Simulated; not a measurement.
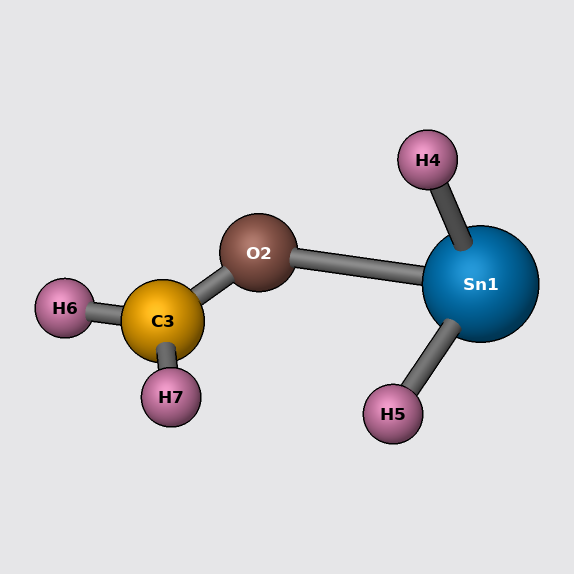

The questions are on Mulliken charges. The geometry was computed by an optimisation with PBE0-D4/def2-TZVP. Level of theory: RKS PBE0-D4/def2-TZVP, core potentials on Sn.

List the Mulliken charges.

| atom | value (e) |
| --- | --- |
| Sn1 | 0.14 |
| O2 | −0.26 |
| C3 | 0.11 |
| H4 | −0.11 |
| H5 | −0.16 |
| H6 | 0.14 |
| H7 | 0.14 |

Mulliken values depend strongly on the basis set and can even reverse the polarity of a bond.

The PBE0-D4/def2-TZVP relaxation behind this (7 atoms in its input) took 17 s of wall time on 4 threads of Arm Neoverse N1. The host was shared, so the time is rough. The program was a development build.
